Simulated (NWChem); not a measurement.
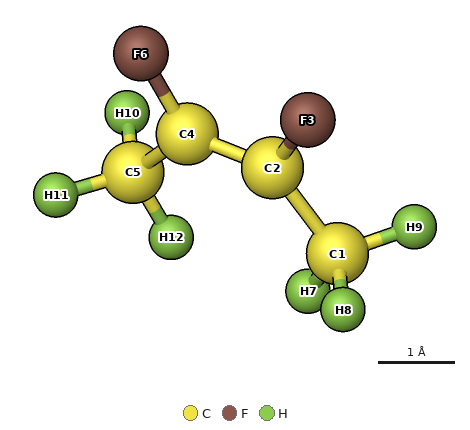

**Figure 1.** The structure as given in the input (ball-and-stick view, seen at a tilt; atoms are numbered from 1 in the order of the input). Bond lengths as drawn: C–C 1.33 to 1.48 Å, C–F 1.35 Å and C–H 1.09 Å.

**C₄H₆F₂: energy and gradient calculation**

- system: C₄H₆F₂, SMILES CC(F)=C(C)F
- method: HF/STO-3G, RHF (NWChem 7.3.0)

The geometry comes from this level: PBE0-D4/def2-TZVP.

## Input file
```python
from ase import Atoms
from ase.calculators.nwchem import NWChem

system = Atoms(['C', 'C', 'F', 'C', 'C', 'F', 'H', 'H', 'H', 'H', 'H', 'H'], positions=[
    [-0.684600, 1.514700, -0.021800],
    [-0.423400, 0.327700, 0.820200],
    [-0.886600, 0.466500, 2.075800],
    [0.186800, -0.807100, 0.497700],
    [0.779700, -1.208500, -0.795900],
    [0.307700, -1.755800, 1.444100],
    [-0.307800, 1.383900, -1.034000],
    [-0.209500, 2.398500, 0.413800],
    [-1.759500, 1.710000, -0.074500],
    [0.295400, -2.116000, -1.167800],
    [1.843500, -1.429900, -0.670300],
    [0.676100, -0.429100, -1.547900],
])

calc = NWChem(
    label='job',
    theory='scf',
    memory='2200 mb',
    basis='STO-3G',
    basispar='spherical bse',
    scf={'nopen': '0', 'rhf': None, 'thresh': '1e-08', 'maxiter': '80'},
)
system.calc = calc

forces = system.get_forces()
e = system.get_potential_energy()
print(f"E = {e:.6f} eV")
print("forces (eV/A):")
for s, f in zip(system.symbols, forces):
    print(f"{s:2s} {f[0]:10.5f} {f[1]:10.5f} {f[2]:10.5f}")
print("dipole (e A):", system.get_dipole_moment().round(4))
```

## File job.nwi
```
title "job"

permanent_dir job

scratch_dir job

start job

geometry units angstrom nocenter noautosym noautoz
  C  -6.8459999999999999e-01 1.5146999999999999e+00 -2.1800000000000000e-02
  C  -4.2340000000000000e-01 3.2769999999999999e-01 8.2020000000000004e-01
  F  -8.8660000000000005e-01 4.6650000000000003e-01 2.0758000000000001e+00
  C  1.8679999999999999e-01 -8.0710000000000004e-01 4.9769999999999998e-01
  C  7.7969999999999995e-01 -1.2084999999999999e+00 -7.9590000000000005e-01
  F  3.0769999999999997e-01 -1.7558000000000000e+00 1.4440999999999999e+00
  H  -3.0780000000000002e-01 1.3838999999999999e+00 -1.0340000000000000e+00
  H  -2.0949999999999999e-01 2.3984999999999999e+00 4.1380000000000000e-01
  H  -1.7595000000000001e+00 1.7100000000000000e+00 -7.4499999999999997e-02
  H  2.9540000000000000e-01 -2.1160000000000001e+00 -1.1677999999999999e+00
  H  1.8434999999999999e+00 -1.4298999999999999e+00 -6.7030000000000001e-01
  H  6.7610000000000003e-01 -4.2909999999999998e-01 -1.5479000000000001e+00
end

memory 2200 mb

basis spherical bse noprint
   * library STO-3G
end

scf
  nopen 0
  rhf
  thresh 1e-08
  maxiter 80
end

task scf gradient
```

Launched with:
```bash
export ASE_NWCHEM_COMMAND="nwchem PREFIX.nwi > PREFIX.nwo"
python run.py
```

## Log
```
E = -9500.997656 eV
forces (eV/A):
C    -0.30329    1.62180   -1.31507
C     0.66057   -1.52328    0.07065
F    -0.42048    0.06047    1.23038
C    -0.80357    1.19006    0.83957
C     0.80830   -0.43698   -1.90210
F     0.07960   -0.86857    0.96622
H    -0.09575    0.08063    0.19360
H    -0.12058   -0.17792   -0.14064
H     0.25161   -0.00859   -0.02257
H     0.13385    0.21124    0.04237
H    -0.23850    0.04613   -0.07847
H     0.04823   -0.19504    0.11596
dipole (e A): [ 0.0617  0.1462 -0.3973]
```

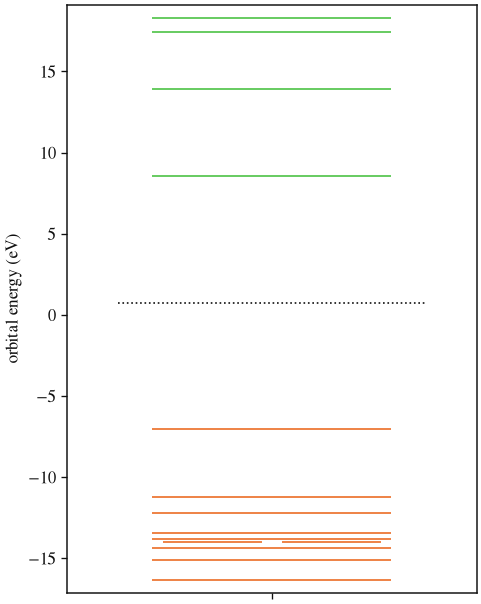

**Figure 2.** Orbital energies near the frontier; the dotted line parts filled from empty levels, and levels within 0.02 eV of each other stand side by side. Highest filled −7.07 eV, lowest empty 8.55 eV, 15.62 eV apart.

## Key numbers

```tsv
quantity	value
outcome	converged
total energy	−349.155227 hartree
basis functions	36
largest force	2.112 eV/Å
HOMO	−7.07 eV
LUMO	8.55 eV
dipole moment	2.05 D
hardware	1 thread of Intel Xeon (Granite Rapids), 16 GiB of memory available, shared host
wall time	3.3 s
peak memory	0.096 GiB
```
